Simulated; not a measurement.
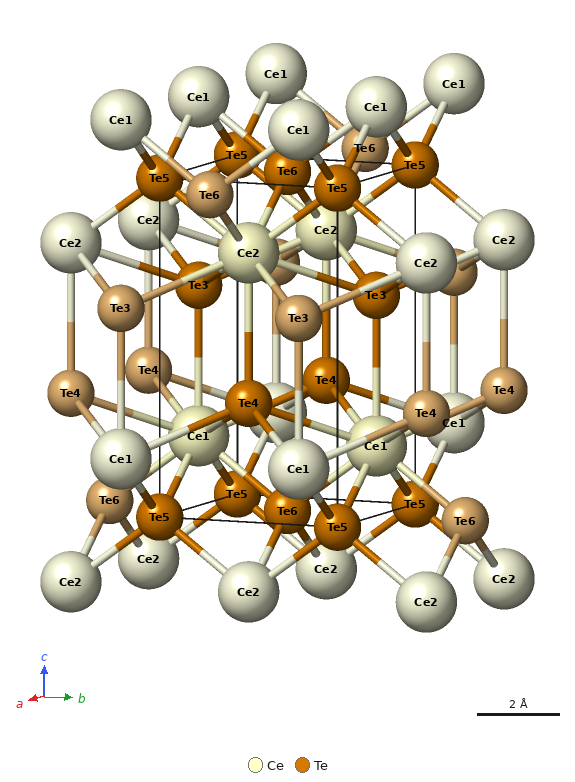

Figure 1. The structure as given in the input (ball-and-stick view of the cell of the calculation, seen slightly off an axis; neighbours outside the cell are drawn fainter; atoms are numbered from 1 in the order of the input).

## Single-point calculation, with input and output: CeTe2 (part 1 of 2)

System: CeTe2 (P4/nmm, 6 atoms in the cell).
Method: DFT PBE+U, scalar-relativistic, plane waves, PAW, Ueff = 4.5 eV on Ce f, no spin polarisation.

The structure was built on a prototype by a generator; it need not be a known phase. Figures and captions count atoms from 1; the log counts them from 0 in places.

## What the program printed
```
Ce: projections on atomic orbitals take those of the free atom [Kr 4d10] 4f1 5s2 5p6 5d1 6s2, of charge +0.00 (hamiltonian.pseudopotentials.projection_atoms); the dataset's partial waves leave at most 1.4e-5 of an orbital's norm unspanned inside its sphere
Te: projections on atomic orbitals take those of the free atom [Kr] 4d10 5s2 5p4, of charge +0.00 (hamiltonian.pseudopotentials.projection_atoms); the dataset's partial waves leave at most 7.8e-6 of an orbital's norm unspanned inside its sphere
band count auto-derived: 63, from the close of a first SCF at 53 (N_el = 88.0; filled up to band 44; 53 by the electrons, moments and atoms)
Engine: dft, aarch64-unknown-linux-gnu
Pseudopotentials: kind: paw
Pseudopotential: Ce, paw, valence charge 12, recommended cutoff 420 eV (normal), Ce.paw
Pseudopotential: Te, paw, valence charge 16, recommended cutoff 420 eV (normal), Te.paw
Functional definition: PBE
  parameter kappa = 0.804
  parameter beta = 0.06672455060314922
  exchange = pbe_x(kappa = kappa, mu = beta*pi^2/3)
  correlation = pbe_c(beta = beta)
Crystal: 6 atoms, lattice volume = 188.188 Å³
Basis set: ecut = 420 eV, 3635 PW (Γ), exchange–correlation on 64×64×120 points (8 copies of the dense FFT grid, shifted against one another)
Bands: 53, of which v1, the nominal top of the filled ones, is band 44 counted from 1 (43 counted from 0)
Symmetry: 16 space group operations
Space group: P4/nmm (ITA 129), of the structure as read, at distance tolerance 5.7e-5 Å
k-points: 12 of 32
Non-local potential: Ce, projectors of the file, l = 0: 3, l = 1: 2, l = 2: 2, l = 3: 3
Non-local potential: Te, projectors of the file, l = 0: 2, l = 1: 2, l = 2: 2, l = 3: 2
PAW form: soft (Blöchl's): semilocal exchange-correlation on the pseudo side does not see the compensation charge
PAW one-centre angular grid: Ce, 590 points (default); XC on 64 Gauss nodes
PAW one-centre angular grid: Te, 590 points (default); XC on 64 Gauss nodes
Initial density: superposition of atomic densities (chi_scale 0.1, normalization cell, long waves of neutral atoms under a Hubbard term (reshape's long-wave potential 0.01 eV rms, cloud 3.42 Å wide))
Initial wavefunctions: pseudopotential atomic-orbital guess
Functional: x = pbe(κ = 0.804, μ = 0.2195149727645171), c = pbe(β = 0.06672455060314922)
SCF iter   1: F=—  HF=-41079.140757 eV  |F-HF|=—  |Δ(HF+E_count)|=         —  Δρ=1.37e-1  dr2=2.01e1  ethr=3.10e-3  ⟨swp⟩=8.5  Hψ=2779  notcnv=0
preconditioner: auto → Kerker (q_TF=auto, 2.404 Å⁻¹)  [metal: Δε(μ)=0.065 eV  Ē_g=6.952 eV  σ=0.100 eV  W_gap=0.35  n_scr=46 (ndim 8)  ℏωp=15.3 eV  f_vac=0.002  D(μ)=0.87/eV (n_scr^D=2)]
SCF iter   2: F=—  HF=-41072.242743 eV  |F-HF|=—  |Δ(HF+E_count)|=    6.90e0  Δρ=4.84e-2  dr2=2.28e0  ethr=3.10e-3  ⟨swp⟩=13.4  Hψ=2974  notcnv=0  defer=48
SCF iter   3: F=—  HF=-41072.043204 eV  |F-HF|=—  |Δ(HF+E_count)|=   2.00e-1  Δρ=3.62e-2  dr2=4.02e0  ethr=2.59e-3  ⟨swp⟩=9.3  Hψ=2300  notcnv=1  defer=15  recentre
SCF iter   4: F=—  HF=-41073.832713 eV  |F-HF|=—  |Δ(HF+E_count)|=    1.79e0  Δρ=7.37e-2  dr2=8.92e0  ethr=2.59e-3  ⟨swp⟩=12.2  Hψ=3146  notcnv=0  defer=4
SCF iter   5: F=—  HF=-41072.149287 eV  |F-HF|=—  |Δ(HF+E_count)|=    1.68e0  Δρ=9.20e-3  dr2=2.09e-1  ethr=2.59e-3  ⟨swp⟩=8.9  Hψ=1969  notcnv=0  defer=32
SCF iter   6: F=—  HF=-41074.281952 eV  |F-HF|=—  |Δ(HF+E_count)|=    2.13e0  Δρ=1.25e-1  dr2=3.63e1  ethr=2.37e-4  ⟨swp⟩=11.7  Hψ=2711  notcnv=0  defer=27
SCF iter   7: F=—  HF=-41072.401785 eV  |F-HF|=—  |Δ(HF+E_count)|=    1.88e0  Δρ=3.66e-2  dr2=3.06e0  ethr=2.37e-4  ⟨swp⟩=11.5  Hψ=2609  notcnv=0  defer=21
SCF iter   8: F=—  HF=-41072.227256 eV  |F-HF|=—  |Δ(HF+E_count)|=   1.75e-1  Δρ=1.51e-2  dr2=4.95e-1  ethr=2.37e-4  ⟨swp⟩=7.2  Hψ=1495  notcnv=0  defer=29
SCF iter   9: F=—  HF=-41072.260006 eV  |F-HF|=—  |Δ(HF+E_count)|=   3.28e-2  Δρ=1.19e-2  dr2=3.24e-1  ethr=2.37e-4  ⟨swp⟩=6.4  Hψ=1067  notcnv=0  defer=25
SCF iter  10: F=—  HF=-41072.242256 eV  |F-HF|=—  |Δ(HF+E_count)|=   1.78e-2  Δρ=7.59e-4  dr2=1.81e-3  ethr=2.37e-4  ⟨swp⟩=5.4  Hψ=995  notcnv=0  defer=20
SCF iter  11: F=—  HF=-41072.242407 eV  |F-HF|=—  |Δ(HF+E_count)|=   1.52e-4  Δρ=7.10e-4  dr2=1.26e-3  ethr=2.05e-6  ⟨swp⟩=2.5  Hψ=911  notcnv=0  defer=18
SCF iter  12: F=—  HF=-41072.242393 eV  |F-HF|=—  |Δ(HF+E_count)|=   1.44e-5  Δρ=1.11e-4  dr2=4.40e-5  ethr=1.44e-6  ⟨swp⟩=1.4  Hψ=629  notcnv=0  defer=18
SCF iter  13: F=—  HF=-41072.242438 eV  |F-HF|=—  |Δ(HF+E_count)|=   4.54e-5  Δρ=7.28e-5  dr2=1.44e-5  ethr=5.00e-8  ⟨swp⟩=3.0  Hψ=1044  notcnv=0  defer=18
SCF iter  14: F=—  HF=-41072.242442 eV  |F-HF|=—  |Δ(HF+E_count)|=   3.60e-6  Δρ=2.64e-5  dr2=1.72e-6  ethr=1.64e-8  ⟨swp⟩=2.0  Hψ=794  notcnv=0  defer=18
SCF iter  15: F=—  HF=-41072.242442 eV  |F-HF|=—  |Δ(HF+E_count)|=   4.49e-7  Δρ=1.85e-5  dr2=7.94e-7  ethr=1.95e-9  ⟨swp⟩=2.2  Hψ=1051  notcnv=0  defer=18
SCF iter  16: F=-41072.242442 eV  HF=-41072.242442 eV  |F-HF|=8.14e-9  |Δ(HF+E_count)|=   2.65e-8  Δρ=2.39e-6  dr2=1.68e-8  ethr=1.14e-10  ⟨swp⟩=19.2  Hψ=4745  notcnv=0
SCF 1, on 53 bands, converged in 16 iterations: F = -41072.242442 eV; the run's SCF on all bands comes behind
  greatest PAW one-centre occupation: 0.998 electrons in one spin orbital (limit 2), on the Te atom at site 5 (counted from 0), in its partial waves of l = 2
The result of the SCF on 53 bands, without a stress, told ahead of the SCF on all bands, whose result is the run's:
SCF converged after 16 iterations
Free energy (F): -41072.242442 eV
Harris-Foulkes:  -41072.242442 eV  (|F-HF|=8.14e-9)
Internal energy: -41072.216909 eV  (E = F + TS)
E sigma→0 (E₀):  -41072.229676 eV
Entropy (-TS):   -0.025533 eV (-4.255 meV/atom)
Fermi energy:    10.740873 eV
--- Per-component energies (eV) ---
  E_band       = -1003.599487
  E_kinetic    = 1482.477909
  E_local      = -6437.526099  (includes V_loc(G=0)·N_el)
  E_nonlocal   = -1340.472815
  E_hartree    = 3829.504690
  E_xc         = -952.692690
  E_vxc        = -923.931743  (∫ρ·V_xc dr)
  E_hubbard    = 2.984752  (on-site DFT+U / exact-exchange correction)
  E_vhub       = 1.545593  (the Hubbard potential's part of the band-sum identity)
  E_paw        = -29601.093033  (= ΣΔE_a)
  E_vpaw       = -1444.704243  (= ΣTr[D̂ρ^β])
  E_aug_tail   = -0.000711  (compensation charges beyond the density's cutoff)
  E_ewald      = -8055.398914
  E_smearing   = -0.025533  (= −TS)
  E_closure    = 0.000000  (closes the sum)
  Σ components = -41072.242442   (vs F -41072.242442, Δ=0.00e0)
--- Forces (eV/Å), atoms counted from 1 ---
  atom   1  Ce     0.00000000     0.00000000     4.15144066
  atom   2  Ce     0.00000000     0.00000000    -4.15144066
  atom   3  Te    -0.00000000     0.00000000    -0.57643842
  atom   4  Te    -0.00000000     0.00000000     0.57643842
  atom   5  Te     0.00000000     0.00000000    -0.00000000
  atom   6  Te     0.00000000     0.00000000    -0.00000000
  max |Σ_I F_I| component: 3.47e-18 eV/Å
--- Band table (eV; the first three rows and the last of 12) ---
  k-point 0: bands = ["-26.0728", "-26.0586", "-26.0332", "-26.0071", "-26.0071", "-26.0008", "-25.9965", "-25.9965", "-25.9824", "-25.9616", "-25.1496", "-25.1485", "-25.1453", "-25.1448", "-25.1401", "-25.1399", "-25.1399", "-25.1391", "-25.1387", "-25.1387", "-24.5688", "-24.5376", "-7.6575", "-7.3764", "-7.3764", "-7.3347", "-7.3084", "-7.3084", "-1.5136", "0.4566", "0.7516", "0.8260", "6.1800", "6.1800", "6.6619", "7.4332", "8.5906", "9.2658", "9.2658", "9.4415", "9.4415", "10.6824", "10.7029", "11.1093", "11.1093", "11.1893", "11.6742", "12.0886", "12.1463", "12.2217", "12.2217", "12.2892", "12.3279"]
  k-point 1: bands = ["-26.0728", "-26.0586", "-26.0332", "-26.0071", "-26.0071", "-26.0008", "-25.9965", "-25.9965", "-25.9825", "-25.9616", "-25.1496", "-25.1485", "-25.1453", "-25.1448", "-25.1401", "-25.1399", "-25.1399", "-25.1391", "-25.1388", "-25.1388", "-24.5682", "-24.5381", "-7.6492", "-7.3753", "-7.3753", "-7.3460", "-7.3096", "-7.3096", "-1.4388", "0.3332", "0.4567", "1.1916", "6.1791", "6.1791", "6.2968", "7.4201", "8.8741", "8.8741", "9.8567", "10.0669", "10.2155", "10.2155", "10.6746", "10.7132", "10.7699", "10.7699", "11.6895", "12.0074", "12.2417", "12.2855", "12.2855", "12.2985", "12.2985"]
  k-point 2: bands = ["-26.0658", "-26.0503", "-26.0369", "-26.0097", "-26.0094", "-26.0055", "-26.0013", "-25.9980", "-25.9793", "-25.9645", "-25.1495", "-25.1488", "-25.1451", "-25.1448", "-25.1402", "-25.1397", "-25.1396", "-25.1391", "-25.1391", "-25.1389", "-24.5592", "-24.5371", "-7.6421", "-7.4787", "-7.3607", "-7.3599", "-7.3413", "-7.3125", "-1.1833", "0.1863", "0.7802", "0.8959", "6.4003", "6.4676", "6.8592", "7.3145", "8.4752", "8.6926", "9.1883", "9.3210", "9.5705", "9.8715", "10.3977", "10.6293", "10.7734", "10.8991", "12.0696", "12.1418", "12.2141", "12.2287", "12.2887", "12.3095", "12.3577"]
  k-point 11: bands = ["-26.0439", "-26.0439", "-26.0343", "-26.0343", "-26.0255", "-26.0255", "-25.9951", "-25.9951", "-25.9674", "-25.9674", "-25.1504", "-25.1504", "-25.1446", "-25.1446", "-25.1401", "-25.1401", "-25.1392", "-25.1392", "-25.1387", "-25.1387", "-24.5329", "-24.5329", "-7.6134", "-7.6134", "-7.4055", "-7.4055", "-7.3993", "-7.3993", "-0.1894", "-0.1894", "0.8244", "0.8244", "5.4470", "5.4470", "7.7337", "7.7337", "8.7170", "8.7170", "9.3360", "9.3360", "9.8208", "9.8208", "9.9539", "9.9539", "11.4829", "11.4829", "12.1670", "12.1670", "12.2020", "12.2020", "12.2232", "12.2232", "12.3603"]
Bands: 63, of which v1, the nominal top of the filled ones, is band 44 counted from 1 (43 counted from 0)
Initial density: handed on by an earlier stage of this run
iter 1 solved again at ethr=4.09e-7 eV; its pass at ethr=3.10e-3 eV (dr2=3.60e-4 eV) is discarded
SCF iter   1: F=—  HF=-41072.242444 eV  |F-HF|=—  |Δ(HF+E_count)|=         —  Δρ=2.74e-6  dr2=2.11e-8  ethr=4.09e-7  ⟨swp⟩=3.0  Hψ=5106  notcnv=0
eigensolver tolerance schedule: the retry pair's looser diagonalisation over-reported the residual by 17083.27 of it (diagonalisation noise at an unbounded share of the residual, at the tolerance the schedule requests for it); recorded, not acted on — ethr = c·dr2/N_el stays at c = 1.0e-1
preconditioner: auto → Kerker (q_TF=auto, 2.404 Å⁻¹)  [metal: Δε(μ)=0.057 eV  Ē_g=5.967 eV  σ=0.100 eV  W_gap=0.31  n_scr=46 (ndim 8)  ℏωp=15.3 eV  f_vac=0.009  D(μ)=5.11/eV (n_scr^D=36)]
SCF iter   2: F=—  HF=-41072.242442 eV  |F-HF|=—  |Δ(HF+E_count)|=   1.83e-6  Δρ=3.36e-6  dr2=3.10e-8  ethr=2.39e-11  ⟨swp⟩=8.8  Hψ=3933  notcnv=0
SCF iter   3: F=-41072.242442 eV  HF=-41072.242442 eV  |F-HF|=3.58e-9  |Δ(HF+E_count)|=   1.20e-9  Δρ=1.53e-6  dr2=7.18e-9  ethr=2.39e-11  ⟨swp⟩=2.0  Hψ=1855  notcnv=0
SCF 2 converged in 3 iterations: F = -41072.242442 eV  dr2 = 7.18e-9
```

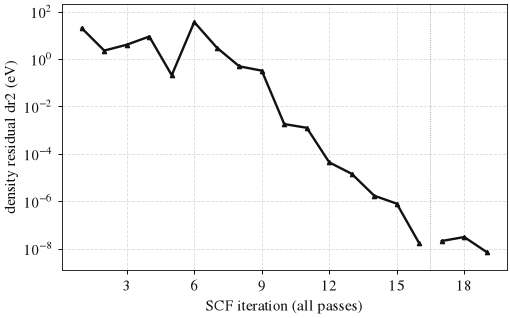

Figure 2. Convergence of the self-consistent field: density residual dr2 against the SCF iteration. The dotted line parts a first SCF on fewer bands from the closing SCF on all bands, which starts from the first one's density. The passes take 16 and 3 iterations.

Time and hardware: the PBE+U single point behind this (6 atoms in its input) took 9.7 s of wall time on 8 threads of Arm Neoverse N1, with a peak memory of 0.91 GiB. Launch command: `dft run input.yaml --threads 8 --pin off --max-ram 14336MiB --backend cpu --events-out ev --progress --plain --runs-dir out`. The host was shared, and the program was a development build.
